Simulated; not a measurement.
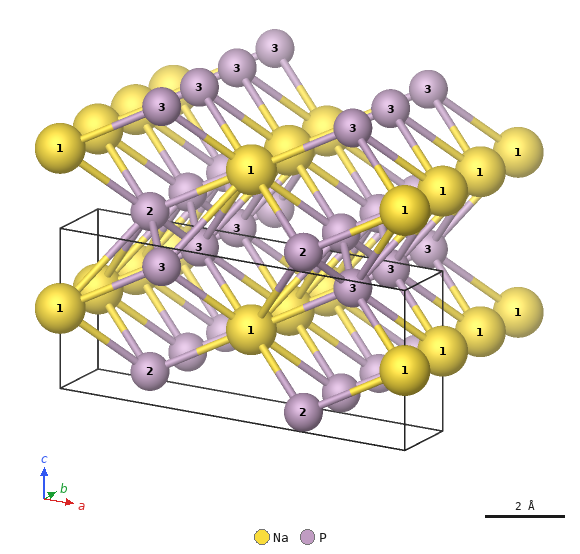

Starting structure of crystalline NaP$_{2}$ (a generated structure, set up in C2/m). Style: ball-and-stick. Shown: the conventional cell (2 times the calculation's cell), repeated 1 × 3 × 2 with one cell outlined, slightly off an axis. Lengths and directions refer to the drawn axes.

The calculation used DFT PBE, scalar-relativistic, plane waves, PAW.

The input:
```yaml
crystal:
  lattice:
    - [4.653385, -1.655913, 0.0]
    - [4.653385, 1.655913, 0.0]
    - [-0.527708, 0.0, 4.1165175]
  atoms:
    - { symbol: Na, position: [0.0, 0.0, 0.5] }
    - { symbol: P, position: [0.705692, 0.705692, 0.125011] }
    - { symbol: P, position: [0.294308, 0.294308, 0.874989] }
basis:
  ecutwfc: 420
kpoints:
  mp_grid: { grid: [14, 14, 12] }
hamiltonian:
  xc: pbe
scf:
  occupations: { method: fermi_dirac, width: 0.15 }
output:
  forces: true
  stress: true
  eigenvalues: true
relax:
  adjacent_minimum: "off"
  f_tol: 0.001
  max_steps: 60
  cell: { stress_tol: 0.01 }
```

Run as
```bash
dft run input.yaml --threads 1 --pin off --max-ram 3072MiB --backend cpu --events-out ev --progress --plain --runs-dir out
```

Q: What does the optimiser find from here?

A: Over 5 accepted moves (6 points after the start) the energy falls by 0.1 meV per atom. The largest force component goes from 0.027 to 0.00079 eV/Å. The pressure goes from 0.09 to 0.00 GPa. At 1 point the geometry stayed and the basis and grid were re-selected for the new cell (energy shift of less than 0.05 meV per atom at most each time). The largest moves relative to the cell, 0.012 Å, are those of P2 and P3. P2 goes along [1 0 3]. Na stays in place. Cell: a 9.307 → 9.342 Å (+0.4 %), b unchanged at 3.312 Å, c 4.150 → 4.137 Å (−0.3 %), β 97.3° → 97.2°. Volume +0.1 %. Among the contacts that change: Na1–P2 3.446 → 3.457 Å. The space group stays C2/m (No. 12). Cost: 4.2 min on 1 thread of Intel(R) Xeon(R) Platinum 8259CL CPU @ 2.50GHz (Skylake/Cascade Lake), with other jobs on the host, peak memory 0.85 GiB.

Final geometry:

```
Na P
1.0
     4.67104   -1.65613    0.00787
     4.67104    1.65613    0.00787
    -0.52275    0.00000    4.10406
Na P
1 2
Direct
  0.00000 0.00000 0.50000
  0.70655 0.70655 0.12731
  0.29345 0.29345 0.87269
```
